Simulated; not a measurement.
# Hafnium, beta-Sn type under r²SCAN: from relaxation to bulk modulus, part 2 of 2

Aim: take hafnium in the beta-Sn type structure, relax it, solve it on a dense k-mesh, switch on spin-orbit coupling, then scale the cell to 7 volumes from 88 to 112 % of the relaxed one and try a fit of the equation of state. The k-meshes are 12×12×8 for the relaxation; 18×18×17 for the dense run; 11×11×10 for spin-orbit coupling; 12×12×12 for the volumes.

DFT, r2SCAN, plane waves (500 eV) with PAW, scalar-relativistic.

## (4) A two-component run at the same geometry

Contents of input.yaml:

```yaml
crystal:
  lattice:
    - [-3.3602422188, 3.8132112167, 1.480785356]
    - [3.8132112167, -3.3602422188, 1.480785356]
    - [2.1220578976, 2.1220578976, -0.6511718066]
  atoms:
    - { symbol: Hf, position: [0.0204362, 0.9795638, 1.0] }
    - { symbol: Hf, position: [0.7295638, 0.2704362, 0.5] }
hamiltonian:
  xc: r2scan
  pseudopotentials:
    kind: paw_fr
    paw:
      Hf: "pseudopotentials/Hf.paw"
basis:
  ecutwfc: 500
  fft_grid_basis: typed
kpoints:
  mp_grid: { grid: [11, 11, 10], shift: [0, 0, 0] }
magnetization:
  noncollinear: true
  spin_orbit: true
scf:
  occupations: { method: fermi_dirac, width: 0.1 }
output:
  write_density: true
  write_potential: true
  elf: true
  volumetric_format: npy
```

Started as:

```sh
$ dft run input.yaml --threads 1 --pin off --max-ram 3584MiB --backend cpu --events-out ev --progress --plain --runs-dir out
```

Standard output, shortened:

```text
[...]
Pseudopotentials: kind: paw_fr
Pseudopotential: Hf, paw_fr, valence charge 26, recommended cutoff 500 eV (meta_gga), <dir>
Functional definition: r2SCAN
[...]
non-collinear run that drives no moment, with spin-orbit: no starting moment large enough to seed its density (crystal.atoms[].spin), no starting occupations that ask for one, no magnetisation constraint and no magnetic field, so the semilocal B_xc is pinned to zero
Crystal: 2 atoms, lattice volume = 47.198 Å³
Basis set: ecut = 500 eV, 1221 PW (Γ), exchange–correlation on 160×160×96 points (64 copies of the dense FFT grid, shifted against one another)
Bands: 64, of which v1, the nominal top of the filled ones, is band 52 counted from 1 (51 counted from 0)
Symmetry: 4 space group operations + 4 with time reversal
Magnetic group: BNS 15.86 (UNI 93), of the structure as read, at distance tolerance 3.6e-5 Å
k-points: 336 of 1210
[...]
spin=Noncollinear: Kerker preconditioning applied to the charge; magnetization (m_x, m_y, m_z) channels mix plain (no charge-response kernel on spin).
[...]
SCF iter  10: F=-31414.626055 eV  HF=-31414.626055 eV  |F-HF|=4.79e-9  |Δ(HF+E_count)|=   7.07e-9  Δρ=4.82e-6  dr2=8.78e-9  dr2_τ=9.33e-11  dr2_m=0.00e0 (ungated)  ethr=1.92e-10  |M|=0.00e0 ∫|m|=0.00e0 μB  |m|>n=0.0e0 m-floor=0.0e0 τ_xc=0.0e0  ⟨swp⟩=6.6  Hψ=33901  notcnv=0
[...]
SCF converged after 10 iterations
Magnetization: |M| = 0.0000 μB,  M = (+0.0000, +0.0000, +0.0000) μB
Absolute magnetization: 0.0000 μB (∫|m|)
  site 0: m = (+0.0000, +0.0000, +0.0000) μB, |m| = 0.0000 μB  (R = 1.25 Å)
  site 1: m = (+0.0000, +0.0000, +0.0000) μB, |m| = 0.0000 μB  (R = 1.25 Å)
Free energy (F): -31414.626055 eV
[...]
E sigma→0 (E₀):  -31414.606659 eV
Entropy (-TS):   -0.038792 eV (-19.396 meV/atom)
Fermi energy:    18.477533 eV
[...]
--- Band table (eV; the first three rows and the last of 336) ---
[...]
```

Run time: 8.4 min. Hardware: 1 thread of Intel Xeon Platinum 8259CL at 2.50GHz (Skylake/Cascade Lake), shared host; peak memory 2 GiB.

With and without spin-orbit coupling:

```csv
,scalar-relativistic,with spin-orbit coupling
k-mesh,18×18×17,11×11×10
gap on the mesh,none (levels filled in part),none (levels filled in part)
```

The meshes differ, so small differences between the columns need not come from spin-orbit coupling.

Axes a, b and c in the maps are those of this run's conventional cell (a, b, c = 3.030, 10.145, 3.071 Å).

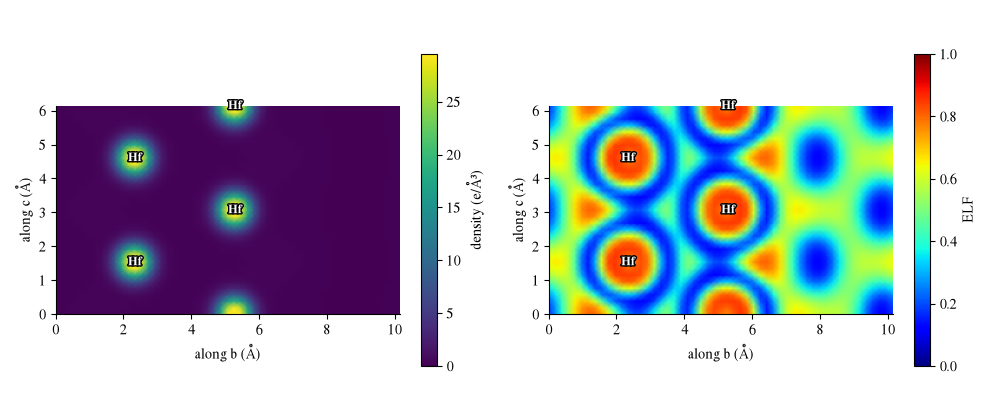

Density (left) and ELF (right) in a lattice plane of the grid's cell (edges 10.14 and 3.07 Å, at 0.500 of the third edge), which holds Hf. Only atoms in the plane are labelled; the density scale stops at 29.51 e/Å³. Both are smooth fields of the valence electrons: close to the nuclei they are not physical.

Outside the cores ELF peaks at 0.80 between the atoms, 1.8 Å from Hf.

## (5) Volume × 0.88

Contents of input.yaml:

```yaml
crystal:
  lattice:
    - [-3.2200662583, 3.6541391886, 1.4190128718]
    - [3.6541391886, -3.2200662583, 1.4190128718]
    - [2.0335340696, 2.0335340696, -0.6240075049]
  atoms:
    - { symbol: Hf, position: [0.0204362, 0.9795638, 1.0] }
    - { symbol: Hf, position: [0.7295638, 0.2704362, 0.5] }
hamiltonian:
  xc: r2scan
  pseudopotentials:
    kind: paw
    paw:
      Hf: "pseudopotentials/Hf.paw"
basis:
  ecutwfc: 500
  fft_grid_basis: typed
kpoints:
  mp_grid: { grid: [12, 12, 12], shift: [0, 0, 0] }
magnetization:
  spin_polarized: false
scf:
  occupations: { method: fermi_dirac, width: 0.1 }
  lower_state_search: "off"
output:
  stress: true
  write_density: true
  write_potential: true
  elf: true
  volumetric_format: npy
```

Started as:

```sh
$ dft run input.yaml --threads 1 --pin off --max-ram 3584MiB --backend cpu --events-out ev --progress --plain --runs-dir out
```

Standard output, shortened:

```text
[...]
Pseudopotentials: kind: paw
Pseudopotential: Hf, paw, valence charge 26, recommended cutoff 500 eV (meta_gga), <dir>
Functional definition: r2SCAN
[...]
Crystal: 2 atoms, lattice volume = 41.535 Å³
Basis set: ecut = 500 eV, 1063 PW (Γ), exchange–correlation on 160×160×96 points (64 copies of the dense FFT grid, shifted against one another)
Bands: 32, of which v1, the nominal top of the filled ones, is band 26 counted from 1 (25 counted from 0)
Symmetry: 4 space group operations
Space group: C2/c (ITA 15), of the structure as read, at distance tolerance 3.5e-5 Å
k-points: 476 of 1728
[...]
SCF iter   1: F=-31465.377401 eV  HF=-31465.412329 eV  |F-HF|=3.49e-2  |Δ(HF+E_count)|=         —  Δρ=9.75e-3  dr2=3.94e-2  dr2_τ=3.69e-2  ethr=1.77e-3  ⟨swp⟩=4.1  Hψ=51509  notcnv=0
[...]
SCF iter   8: F=-31465.445869 eV  HF=-31465.445869 eV  |F-HF|=4.11e-9  |Δ(HF+E_count)|=   2.20e-8  Δρ=6.42e-6  dr2=1.53e-8  dr2_τ=1.21e-9  ethr=1.92e-10  ⟨swp⟩=7.4  Hψ=94739  notcnv=0
[...]
SCF converged after 8 iterations
Free energy (F): -31465.445869 eV
[...]
E sigma→0 (E₀):  -31465.426812 eV
Entropy (-TS):   -0.038114 eV (-19.057 meV/atom)
Fermi energy:    21.296285 eV
[...]
--- Stress (GPa, compression-positive) ---
       16.004776      -0.724562       0.018221
       -0.724562      16.004776       0.018221
        0.018221       0.018221      15.380916
  P = ⅓ Tr σ = 15.7968 GPa (157.968 kbar)
--- Band table (eV; the first three rows and the last of 476) ---
[...]
```

It took 2.2 min on 1 thread of Intel Xeon Platinum 8259CL at 2.50GHz (Skylake/Cascade Lake), shared host; peak memory 1.1 GiB.

## (6) Volume × 0.92

input.yaml: that of step 5 with these lines changed.

```diff
@@ -2,5 +2,5 @@
   lattice:
-    - [-3.2200662583, 3.6541391886, 1.4190128718]
-    - [3.6541391886, -3.2200662583, 1.4190128718]
-    - [2.0335340696, 2.0335340696, -0.6240075049]
+    - [-3.2681340354, 3.7086866214, 1.4401952913]
+    - [3.7086866214, -3.2681340354, 1.4401952913]
+    - [2.0638897998, 2.0638897998, -0.6333224231]
   atoms:
@@ -26,5 +26 @@
   stress: true
-  write_density: true
-  write_potential: true
-  elf: true
-  volumetric_format: npy
```

Started as:

```sh
$ dft run input.yaml --threads 1 --pin off --max-ram 3584MiB --backend cpu --events-out ev --progress --plain --runs-dir out
```

Standard output, shortened:

```text
[...]
Pseudopotentials: kind: paw
Pseudopotential: Hf, paw, valence charge 26, recommended cutoff 500 eV (meta_gga), <dir>
Functional definition: r2SCAN
[...]
Crystal: 2 atoms, lattice volume = 43.422 Å³
Basis set: ecut = 500 eV, 1115 PW (Γ), exchange–correlation on 160×160×96 points (64 copies of the dense FFT grid, shifted against one another)
Bands: 32, of which v1, the nominal top of the filled ones, is band 26 counted from 1 (25 counted from 0)
Symmetry: 4 space group operations
Space group: C2/c (ITA 15), of the structure as read, at distance tolerance 3.5e-5 Å
k-points: 476 of 1728
[...]
SCF iter   1: F=-31465.533177 eV  HF=-31465.571146 eV  |F-HF|=3.80e-2  |Δ(HF+E_count)|=         —  Δρ=9.24e-3  dr2=3.02e-2  dr2_τ=3.46e-2  ethr=1.77e-3  ⟨swp⟩=4.3  Hψ=51433  notcnv=0
[...]
SCF iter   7: F=-31465.594017 eV  HF=-31465.594017 eV  |F-HF|=3.54e-8  |Δ(HF+E_count)|=   2.17e-8  Δρ=1.29e-5  dr2=6.43e-8  dr2_τ=1.37e-9  ethr=1.92e-10  ⟨swp⟩=5.0  Hψ=64392  notcnv=0
[...]
SCF converged after 7 iterations
Free energy (F): -31465.594017 eV
[...]
E sigma→0 (E₀):  -31465.575102 eV
Entropy (-TS):   -0.037831 eV (-18.915 meV/atom)
Fermi energy:    20.287249 eV
[...]
--- Stress (GPa, compression-positive) ---
        9.662529      -0.422240       0.011481
       -0.422240       9.662529       0.011481
        0.011481       0.011481       9.288221
  P = ⅓ Tr σ = 9.5378 GPa (95.378 kbar)
```

It took 84 s on 1 thread of Intel Xeon Platinum 8259CL at 2.50GHz (Skylake/Cascade Lake), shared host; peak memory 1.2 GiB.

## (7) Volume × 0.96

input.yaml: that of step 6 with these lines changed.

```diff
@@ -2,5 +2,5 @@
   lattice:
-    - [-3.2681340354, 3.7086866214, 1.4401952913]
-    - [3.7086866214, -3.2681340354, 1.4401952913]
-    - [2.0638897998, 2.0638897998, -0.6333224231]
+    - [-3.3148279731, 3.7616750179, 1.4607722898]
+    - [3.7616750179, -3.3148279731, 1.4607722898]
+    - [2.0933779238, 2.0933779238, -0.6423711088]
   atoms:
```

Started as:

```sh
$ dft run input.yaml --threads 1 --pin off --max-ram 3584MiB --backend cpu --events-out ev --progress --plain --runs-dir out
```

Standard output, shortened:

```text
[...]
Pseudopotentials: kind: paw
Pseudopotential: Hf, paw, valence charge 26, recommended cutoff 500 eV (meta_gga), <dir>
Functional definition: r2SCAN
[...]
Crystal: 2 atoms, lattice volume = 45.310 Å³
Basis set: ecut = 500 eV, 1145 PW (Γ), exchange–correlation on 160×160×96 points (64 copies of the dense FFT grid, shifted against one another)
Bands: 32, of which v1, the nominal top of the filled ones, is band 26 counted from 1 (25 counted from 0)
Symmetry: 4 space group operations
Space group: C2/c (ITA 15), of the structure as read, at distance tolerance 3.6e-5 Å
k-points: 476 of 1728
[...]
SCF iter   1: F=-31465.618097 eV  HF=-31465.653299 eV  |F-HF|=3.52e-2  |Δ(HF+E_count)|=         —  Δρ=8.88e-3  dr2=2.61e-2  dr2_τ=3.36e-2  ethr=1.77e-3  ⟨swp⟩=4.3  Hψ=51516  notcnv=0
[...]
SCF iter   7: F=-31465.674690 eV  HF=-31465.674690 eV  |F-HF|=7.36e-9  |Δ(HF+E_count)|=   4.06e-8  Δρ=1.01e-5  dr2=3.39e-8  dr2_τ=1.65e-9  ethr=1.92e-10  ⟨swp⟩=5.1  Hψ=64893  notcnv=0
[...]
SCF converged after 7 iterations
Free energy (F): -31465.674690 eV
[...]
E sigma→0 (E₀):  -31465.655775 eV
Entropy (-TS):   -0.037830 eV (-18.915 meV/atom)
Fermi energy:    19.358563 eV
[...]
--- Stress (GPa, compression-positive) ---
        4.360915      -0.162460       0.006454
       -0.162460       4.360915       0.006454
        0.006454       0.006454       4.207240
  P = ⅓ Tr σ = 4.3097 GPa (43.097 kbar)
```

Wall time 1.7 min (1 thread of Intel Xeon Platinum 8259CL at 2.50GHz (Skylake/Cascade Lake), shared host); peak memory 1.2 GiB.

## (8) Volume × 1.0

input.yaml: that of step 7 with these lines changed.

```diff
@@ -2,5 +2,5 @@
   lattice:
-    - [-3.3148279731, 3.7616750179, 1.4607722898]
-    - [3.7616750179, -3.3148279731, 1.4607722898]
-    - [2.0933779238, 2.0933779238, -0.6423711088]
+    - [-3.3602422188, 3.8132112167, 1.480785356]
+    - [3.8132112167, -3.3602422188, 1.480785356]
+    - [2.1220578976, 2.1220578976, -0.6511718066]
   atoms:
```

Started as:

```sh
$ dft run input.yaml --threads 1 --pin off --max-ram 3584MiB --backend cpu --events-out ev --progress --plain --runs-dir out
```

Standard output, shortened:

```text
[...]
Pseudopotentials: kind: paw
Pseudopotential: Hf, paw, valence charge 26, recommended cutoff 500 eV (meta_gga), <dir>
Functional definition: r2SCAN
[...]
Crystal: 2 atoms, lattice volume = 47.198 Å³
Basis set: ecut = 500 eV, 1221 PW (Γ), exchange–correlation on 160×160×96 points (64 copies of the dense FFT grid, shifted against one another)
Bands: 32, of which v1, the nominal top of the filled ones, is band 26 counted from 1 (25 counted from 0)
Symmetry: 4 space group operations
Space group: C2/c (ITA 15), of the structure as read, at distance tolerance 3.6e-5 Å
k-points: 476 of 1728
[...]
SCF iter   1: F=-31465.645943 eV  HF=-31465.682360 eV  |F-HF|=3.64e-2  |Δ(HF+E_count)|=         —  Δρ=8.59e-3  dr2=2.44e-2  dr2_τ=3.37e-2  ethr=1.77e-3  ⟨swp⟩=4.1  Hψ=51238  notcnv=0
[...]
SCF iter   7: F=-31465.698870 eV  HF=-31465.698870 eV  |F-HF|=3.41e-9  |Δ(HF+E_count)|=   1.19e-7  Δρ=8.91e-6  dr2=3.38e-8  dr2_τ=2.59e-9  ethr=1.92e-10  ⟨swp⟩=5.0  Hψ=63418  notcnv=0
[...]
SCF converged after 7 iterations
Free energy (F): -31465.698870 eV
[...]
E sigma→0 (E₀):  -31465.679928 eV
Entropy (-TS):   -0.037885 eV (-18.942 meV/atom)
Fermi energy:    18.502409 eV
[...]
--- Stress (GPa, compression-positive) ---
       -0.101579       0.055887       0.007448
        0.055887      -0.101579       0.007448
        0.007448       0.007448      -0.036381
  P = ⅓ Tr σ = -0.0798 GPa (-0.798 kbar)
```

Wall time 1.7 min (1 thread of Intel Xeon Platinum 8259CL at 2.50GHz (Skylake/Cascade Lake), shared host); peak memory 1.2 GiB.

## (9) Volume × 1.04

input.yaml: that of step 8 with these lines changed.

```diff
@@ -2,5 +2,5 @@
   lattice:
-    - [-3.3602422188, 3.8132112167, 1.480785356]
-    - [3.8132112167, -3.3602422188, 1.480785356]
-    - [2.1220578976, 2.1220578976, -0.6511718066]
+    - [-3.4044610031, 3.863390803, 1.5002716085]
+    - [3.863390803, -3.4044610031, 1.5002716085]
+    - [2.1499829144, 2.1499829144, -0.6597408394]
   atoms:
```

Started as:

```sh
$ dft run input.yaml --threads 1 --pin off --max-ram 3584MiB --backend cpu --events-out ev --progress --plain --runs-dir out
```

Standard output, shortened:

```text
[...]
Pseudopotentials: kind: paw
Pseudopotential: Hf, paw, valence charge 26, recommended cutoff 500 eV (meta_gga), <dir>
Functional definition: r2SCAN
[...]
Crystal: 2 atoms, lattice volume = 49.086 Å³
Basis set: ecut = 500 eV, 1245 PW (Γ), exchange–correlation on 160×160×96 points (64 copies of the dense FFT grid, shifted against one another)
Bands: 32, of which v1, the nominal top of the filled ones, is band 26 counted from 1 (25 counted from 0)
Symmetry: 4 space group operations
Space group: C2/c (ITA 15), of the structure as read, at distance tolerance 3.7e-5 Å
k-points: 476 of 1728
[...]
SCF iter   1: F=-31465.624934 eV  HF=-31465.664193 eV  |F-HF|=3.93e-2  |Δ(HF+E_count)|=         —  Δρ=8.37e-3  dr2=2.46e-2  dr2_τ=3.45e-2  ethr=1.77e-3  ⟨swp⟩=3.7  Hψ=50784  notcnv=0
[...]
SCF iter   7: F=-31465.675514 eV  HF=-31465.675514 eV  |F-HF|=8.73e-11  |Δ(HF+E_count)|=   1.91e-7  Δρ=8.28e-6  dr2=3.51e-8  dr2_τ=2.45e-9  ethr=1.92e-10  ⟨swp⟩=4.9  Hψ=58342  notcnv=0
[...]
SCF converged after 7 iterations
Free energy (F): -31465.675514 eV
[...]
E sigma→0 (E₀):  -31465.656469 eV
Entropy (-TS):   -0.038089 eV (-19.044 meV/atom)
Fermi energy:    17.711932 eV
[...]
--- Stress (GPa, compression-positive) ---
       -3.880487       0.229662       0.018060
        0.229662      -3.880487       0.018060
        0.018059       0.018059      -3.579457
  P = ⅓ Tr σ = -3.7801 GPa (-37.801 kbar)
```

Run time: 92 s. Hardware: 1 thread of Intel Xeon Platinum 8259CL at 2.50GHz (Skylake/Cascade Lake), shared host; peak memory 1.2 GiB.

## (10) Volume × 1.08

input.yaml: that of step 9 with these lines changed.

```diff
@@ -2,5 +2,5 @@
   lattice:
-    - [-3.4044610031, 3.863390803, 1.5002716085]
-    - [3.863390803, -3.4044610031, 1.5002716085]
-    - [2.1499829144, 2.1499829144, -0.6597408394]
+    - [-3.4475600215, 3.9122996761, 1.5192644046]
+    - [3.9122996761, -3.4475600215, 1.5192644046]
+    - [2.1772007774, 2.1772007774, -0.6680928759]
   atoms:
@@ -26 +26,5 @@
   stress: true
+  write_density: true
+  write_potential: true
+  elf: true
+  volumetric_format: npy
```

Started as:

```sh
$ dft run input.yaml --threads 1 --pin off --max-ram 3584MiB --backend cpu --events-out ev --progress --plain --runs-dir out
```

Standard output, shortened:

```text
[...]
Pseudopotentials: kind: paw
Pseudopotential: Hf, paw, valence charge 26, recommended cutoff 500 eV (meta_gga), <dir>
Functional definition: r2SCAN
[...]
Crystal: 2 atoms, lattice volume = 50.974 Å³
Basis set: ecut = 500 eV, 1285 PW (Γ), exchange–correlation on 160×160×96 points (64 copies of the dense FFT grid, shifted against one another)
Bands: 32, of which v1, the nominal top of the filled ones, is band 26 counted from 1 (25 counted from 0)
Symmetry: 4 space group operations
Space group: C2/c (ITA 15), of the structure as read, at distance tolerance 3.7e-5 Å
k-points: 476 of 1728
[...]
SCF iter   1: F=-31465.562398 eV  HF=-31465.605518 eV  |F-HF|=4.31e-2  |Δ(HF+E_count)|=         —  Δρ=8.18e-3  dr2=2.55e-2  dr2_τ=3.58e-2  ethr=1.77e-3  ⟨swp⟩=3.6  Hψ=50515  notcnv=0
[...]
SCF iter   7: F=-31465.612054 eV  HF=-31465.612054 eV  |F-HF|=7.88e-9  |Δ(HF+E_count)|=   2.79e-7  Δρ=8.63e-6  dr2=4.07e-8  dr2_τ=2.85e-9  ethr=1.92e-10  ⟨swp⟩=9.1  Hψ=112918  notcnv=0
[...]
SCF converged after 7 iterations
Free energy (F): -31465.612054 eV
[...]
E sigma→0 (E₀):  -31465.592729 eV
Entropy (-TS):   -0.038651 eV (-19.325 meV/atom)
Fermi energy:    16.980119 eV
[...]
--- Stress (GPa, compression-positive) ---
       -7.086235       0.360325       0.037893
        0.360325      -7.086235       0.037893
        0.037893       0.037893      -6.533843
  P = ⅓ Tr σ = -6.9021 GPa (-69.021 kbar)
--- Band table (eV; the first three rows and the last of 476) ---
[...]
```

It took 2 min on 1 thread of Intel Xeon Platinum 8259CL at 2.50GHz (Skylake/Cascade Lake), shared host; peak memory 1.2 GiB.

## (11) Volume × 1.12

input.yaml: that of step 10 with these lines changed.

```diff
@@ -2,5 +2,5 @@
   lattice:
-    - [-3.4475600215, 3.9122996761, 1.5192644046]
-    - [3.9122996761, -3.4475600215, 1.5192644046]
-    - [2.1772007774, 2.1772007774, -0.6680928759]
+    - [-3.4896075804, 3.9600153504, 1.5377938454]
+    - [3.9600153504, -3.4896075804, 1.5377938454]
+    - [2.2037546234, 2.2037546234, -0.676241153]
   atoms:
@@ -26,5 +26 @@
   stress: true
-  write_density: true
-  write_potential: true
-  elf: true
-  volumetric_format: npy
```

Started as:

```sh
$ dft run input.yaml --threads 1 --pin off --max-ram 3584MiB --backend cpu --events-out ev --progress --plain --runs-dir out
```

Standard output, shortened:

```text
[...]
Pseudopotentials: kind: paw
Pseudopotential: Hf, paw, valence charge 26, recommended cutoff 500 eV (meta_gga), <dir>
Functional definition: r2SCAN
[...]
Crystal: 2 atoms, lattice volume = 52.862 Å³
Basis set: ecut = 500 eV, 1329 PW (Γ), exchange–correlation on 180×180×96 points (64 copies of the dense FFT grid, shifted against one another)
Bands: 32, of which v1, the nominal top of the filled ones, is band 26 counted from 1 (25 counted from 0)
Symmetry: 4 space group operations
Space group: C2/c (ITA 15), of the structure as read, at distance tolerance 3.8e-5 Å
k-points: 476 of 1728
[...]
SCF iter   1: F=-31465.460766 eV  HF=-31465.512093 eV  |F-HF|=5.13e-2  |Δ(HF+E_count)|=         —  Δρ=8.12e-3  dr2=2.71e-2  dr2_τ=3.73e-2  ethr=1.77e-3  ⟨swp⟩=3.6  Hψ=50437  notcnv=0
[...]
SCF iter   7: F=-31465.514796 eV  HF=-31465.514796 eV  |F-HF|=2.42e-9  |Δ(HF+E_count)|=   3.78e-7  Δρ=1.05e-5  dr2=6.82e-8  dr2_τ=2.82e-9  ethr=1.92e-10  ⟨swp⟩=4.3  Hψ=55347  notcnv=0
[...]
SCF converged after 7 iterations
Free energy (F): -31465.514796 eV
[...]
E sigma→0 (E₀):  -31465.494952 eV
Entropy (-TS):   -0.039687 eV (-19.843 meV/atom)
Fermi energy:    16.299984 eV
[...]
--- Stress (GPa, compression-positive) ---
       -9.797612       0.454550       0.063580
        0.454550      -9.797612       0.063580
        0.063581       0.063581      -8.992928
  P = ⅓ Tr σ = -9.5294 GPa (-95.294 kbar)
```

It took 99 s on 1 thread of Intel Xeon Platinum 8259CL at 2.50GHz (Skylake/Cascade Lake), shared host; peak memory 1.3 GiB.

## (12) Energy and pressure against volume

All volumes keep the relaxed shape and fractional coordinates.

```csv
V (Å³/atom),E − E₀ (meV/atom),P from the stress (GPa),P from the fit (GPa)
20.767,126.6,15.80,15.78
21.711,52.4,9.54,9.55
22.655,12.1,4.31,4.32
23.599,0.0,-0.08,-0.09
24.543,11.8,-3.78,-3.80
25.487,43.6,-6.90,-6.93
26.431,92.5,-9.53,-9.57
```

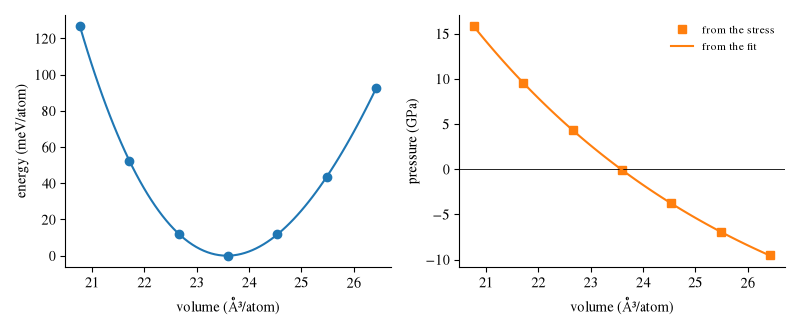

Energy and pressure against volume; the lines are the Birch-Murnaghan fit.

A third-order Birch-Murnaghan fit gives V₀ = 23.578 Å³/atom, B₀ = 101 GPa and B₀′ = 3.3; it misses no point by more than 0.04 meV/atom.

## (13) What came out

This closing draws on all 2 parts.

| quantity | value |
| --- | --- |
| space group (spins left aside) | Cmcm (No. 63) |
| conventional cell | a = 3.030 Å, b = 10.145 Å, c = 3.071 Å |
| volume | 23.599 Å³/atom |
| shortest distance | 3.025 Å |
| gap on the mesh | none (levels filled in part) |
| relative to hcp | +221 meV/atom |
| highest ELF outside the cores | 0.81, 1.80 Å from the nearest atom |
| V₀, B₀, B₀′ | 23.578 Å³/atom, 101 GPa, 3.3 |

**Reading.** The relaxation enlarged the cell by 0.4 % in volume. The cell has left its prototype: it ends as Cmcm. What follows belongs to that structure, not to the type named at the start. The mesh has less symmetry than the lattice, which may have let the distortion in. It lies 221 meV/atom above the element's reference form at the same level (hcp, from a run of its own), so it is far from stable. No gap shows: it is a metal or semimetal at this level. The total energy of the spin-orbit run lies +25.5 eV/atom from the scalar one, but the two kinds of run don't share a zero of energy: only differences within one kind count. The fitted modulus is 101 GPa; letting shape and positions relax at each volume could only lower it.
